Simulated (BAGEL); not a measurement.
# C3H7 (methylethyl): UHF/6-311+G(d,p) (density fitting with qzvpp-jkfit)

Aim: the vertical electron affinity of C3H7 (methylethyl) at UHF/6-311+G** (density fitting with qzvpp-jkfit), from 2 runs. 

The results are computed with BAGEL 1.2.2.

2 further runs of the same task are left out: 2 set aside as unsound or not needed. Runs told in other sessions of the task aren't counted.

### 1 The system as given

C3H7 has 10 atoms, charge 0, and is taken as a doublet. SMILES: `C[CH]C`. The coordinates come from a PBE0-D4/def2-TZVP relaxation.

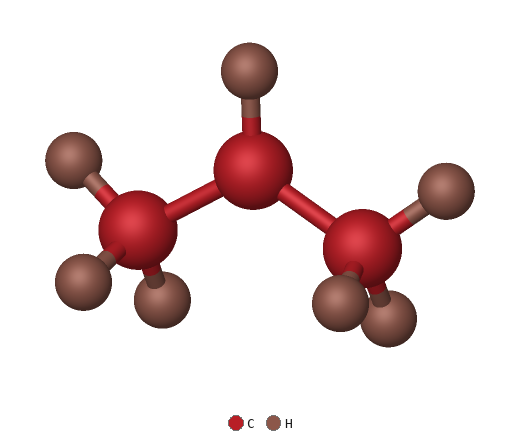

Viewed from a chosen angle; carbon red, hydrogen brown.

### 2 A single-point energy at UHF/6-311+G(d,p) (density fitting with qzvpp-jkfit)

calc.json reads:

```json
{ "bagel": [

{
  "title": "molecule",
  "basis": "6-311+gss.json",
  "df_basis": "qzvpp-jkfit",
  "angstrom": true,
  "geometry": [
    { "atom": "C", "xyz": [      -0.670800,       0.774700,      -0.789100 ] },
    { "atom": "C", "xyz": [       0.422000,      -0.150000,      -0.409900 ] },
    { "atom": "C", "xyz": [       0.462500,      -0.759500,       0.939200 ] },
    { "atom": "H", "xyz": [      -1.652400,       0.364700,      -0.523700 ] },
    { "atom": "H", "xyz": [      -0.672300,       0.993600,      -1.858600 ] },
    { "atom": "H", "xyz": [      -0.593400,       1.739600,      -0.262500 ] },
    { "atom": "H", "xyz": [       1.301400,      -0.211400,      -1.041000 ] },
    { "atom": "H", "xyz": [      -0.510700,      -1.180900,       1.217600 ] },
    { "atom": "H", "xyz": [       1.208800,      -1.552900,       1.010400 ] },
    { "atom": "H", "xyz": [       0.704900,      -0.018000,       1.717600 ] }
  ]
},

{
  "title": "uhf",
  "nopen": 1
},

{
  "title": "print",
  "file": "orbitals.molden",
  "orbitals": true
}

]}
```

The basis set 6-311+G** is read from a file made from the Basis Set Exchange's data (not shown).

Launch:

```bash
$ BAGEL_NUM_THREADS=1 BAGEL calc.json > calc.out
```

Log:

```text
* using 1 threads per process

  ===============================================================
  ===============================================================

  *** Geometry ***

  { "atom" : "C", "xyz" : [     -1.267628,      1.463971,     -1.491183 ] },
  { "atom" : "C", "xyz" : [      0.797464,     -0.283459,     -0.774599 ] },
  { "atom" : "C", "xyz" : [      0.873998,     -1.435247,      1.774831 ] },
  { "atom" : "H", "xyz" : [     -3.122583,      0.689183,     -0.989650 ] },
  { "atom" : "H", "xyz" : [     -1.270463,      1.877632,     -3.512245 ] },
  { "atom" : "H", "xyz" : [     -1.121363,      3.287368,     -0.496053 ] },
  { "atom" : "H", "xyz" : [      2.459290,     -0.399488,     -1.967205 ] },
  { "atom" : "H", "xyz" : [     -0.965083,     -2.231578,      2.300931 ] },
  { "atom" : "H", "xyz" : [      2.284301,     -2.934556,      1.909379 ] },
  { "atom" : "H", "xyz" : [      1.332068,     -0.034015,      3.245794 ] },

  Number of auxiliary basis functions:      351

  Since a DF basis is specified, we compute 2- and 3-index integrals:
    o Being stored without compression. Storage requirement is 0.033 GB

  Number of basis functions:      108
  Number of electrons      :       25

    * METHOD: MOLECULE                             0.14

  *** Open-shell HF ***

  === Nuclear Repulsion ===
    75.7220751360

      * DIIS with orbital gradients will be used.

  === UHF iteration (6-311+gss.json) ===
      0       -117.39664170          0.05174003           0.07
      1       -117.61270225          0.02455239           0.08
      2       -117.65617938          0.01110385           0.08
      3       -117.66675065          0.00131782           0.08
      4       -117.66743595          0.00024668           0.08
      5       -117.66749955          0.00008891           0.08
      6       -117.66752583          0.00003506           0.08
      7       -117.66753288          0.00001393           0.08
      8       -117.66753542          0.00000489           0.08
      9       -117.66753588          0.00000143           0.08
     10       -117.66753595          0.00000066           0.08
     11       -117.66753597          0.00000025           0.08
     12       -117.66753597          0.00000012           0.08
     13       -117.66753598          0.00000005           0.08
     14       -117.66753598          0.00000002           0.08
     15       -117.66753598          0.00000001           0.08
    * SCF iteration converged.

    * S^2 (UHF) is 0.7643

    * Permanent dipole moment:
           (   -0.016241,    -0.053733,    -0.037066) a.u.

    * METHOD: UHF                                  1.38

    * METHOD: PRINT                                0.02

  ===============================================================
```

Wall time 1.7 s (1 thread of Arm Neoverse V2, shared host).

### 3 The singlet anion at the same level

job.json reads:

```json
{ "bagel": [

{
  "title": "molecule",
  "basis": "6-311+gss.json",
  "df_basis": "qzvpp-jkfit",
  "angstrom": true,
  "geometry": [
    { "atom": "C", "xyz": [   -0.670800,    0.774700,   -0.789100 ] },
    { "atom": "C", "xyz": [    0.422000,   -0.150000,   -0.409900 ] },
    { "atom": "C", "xyz": [    0.462500,   -0.759500,    0.939200 ] },
    { "atom": "H", "xyz": [   -1.652400,    0.364700,   -0.523700 ] },
    { "atom": "H", "xyz": [   -0.672300,    0.993600,   -1.858600 ] },
    { "atom": "H", "xyz": [   -0.593400,    1.739600,   -0.262500 ] },
    { "atom": "H", "xyz": [    1.301400,   -0.211400,   -1.041000 ] },
    { "atom": "H", "xyz": [   -0.510700,   -1.180900,    1.217600 ] },
    { "atom": "H", "xyz": [    1.208800,   -1.552900,    1.010400 ] },
    { "atom": "H", "xyz": [    0.704900,   -0.018000,    1.717600 ] }
  ]
},
{ "title": "hf", "charge": -1 },
{ "title": "print", "file": "orbitals.molden", "orbitals": true }

]}
```

The basis set 6-311+G** is read from a file made from the Basis Set Exchange's data (not shown).

Launch:

```bash
$ BAGEL_NUM_THREADS=1 BAGEL job.json > job.out
```

Log:

```text
* using 1 threads per process

  ===============================================================
  ===============================================================

  *** Geometry ***

  { "atom" : "C", "xyz" : [     -1.267628,      1.463971,     -1.491183 ] },
  { "atom" : "C", "xyz" : [      0.797464,     -0.283459,     -0.774599 ] },
  { "atom" : "C", "xyz" : [      0.873998,     -1.435247,      1.774831 ] },
  { "atom" : "H", "xyz" : [     -3.122583,      0.689183,     -0.989650 ] },
  { "atom" : "H", "xyz" : [     -1.270463,      1.877632,     -3.512245 ] },
  { "atom" : "H", "xyz" : [     -1.121363,      3.287368,     -0.496053 ] },
  { "atom" : "H", "xyz" : [      2.459290,     -0.399488,     -1.967205 ] },
  { "atom" : "H", "xyz" : [     -0.965083,     -2.231578,      2.300931 ] },
  { "atom" : "H", "xyz" : [      2.284301,     -2.934556,      1.909379 ] },
  { "atom" : "H", "xyz" : [      1.332068,     -0.034015,      3.245794 ] },

  Number of auxiliary basis functions:      351

  Since a DF basis is specified, we compute 2- and 3-index integrals:
    o Being stored without compression. Storage requirement is 0.033 GB

  Number of basis functions:      108
  Number of electrons      :       25

    * METHOD: MOLECULE                             0.14

  *** RHF ***

  === Nuclear Repulsion ===
    75.7220751360

      * DIIS with orbital gradients will be used.

  === RHF iteration (6-311+gss.json) ===
      0       -117.09912667          0.03562978           0.04
      1       -116.70258002          0.04243684           0.04
      2       -117.52865604          0.01087080           0.04
      3       -117.57530290          0.00349121           0.04
      4       -117.58147845          0.00045259           0.04
      5       -117.58183380          0.00021456           0.04
      6       -117.58189157          0.00010818           0.04
      7       -117.58191378          0.00003158           0.04
      8       -117.58191993          0.00001820           0.04
      9       -117.58192299          0.00000846           0.04
     10       -117.58192338          0.00000472           0.04
     11       -117.58192349          0.00000203           0.04
     12       -117.58192352          0.00000082           0.04
     13       -117.58192352          0.00000034           0.03
     14       -117.58192352          0.00000017           0.04
     15       -117.58192352          0.00000008           0.03
     16       -117.58192352          0.00000003           0.03
     17       -117.58192352          0.00000001           0.03
     18       -117.58192352          0.00000001           0.03
    * SCF iteration converged.

    * Permanent dipole moment:
           (    0.394230,    -0.279687,    -0.506766) a.u.

    * METHOD: HF                                   0.79

    * METHOD: PRINT                                0.02

  ===============================================================
```

Run time: 1.1 s. Hardware: 1 thread of Arm Neoverse V2, shared host.

### 4 Summary of results

At UHF/6-311+G** (density fitting with qzvpp-jkfit):

| quantity | value |
| --- | --- |
| doublet C3H7: total energy | -117.66754 Eh |
| doublet C3H7: dipole moment | 0.17 D |
| doublet C3H7: ⟨S²⟩ | 0.764 |
| singlet anion: total energy | -117.58192 Eh |
| singlet anion: HOMO energy | 0.58 eV |
| singlet anion: LUMO energy | 5.77 eV |
| singlet anion: HOMO–LUMO gap (to an unbound level, set by the basis) | 5.19 eV |
| vertical electron affinity (to the singlet anion) | -2.330 eV |

What this shows: The anion lies 2.33 eV (54 kcal/mol) above the neutral: the electron isn't bound at this level, and such a value depends on the basis. Hartree–Fock misses the correlation that binds many anions. The HOMO (singlet anion) lies at positive energy, 0.58 eV: the electron is unbound at this level or held by a compact basis; values depend on the basis.
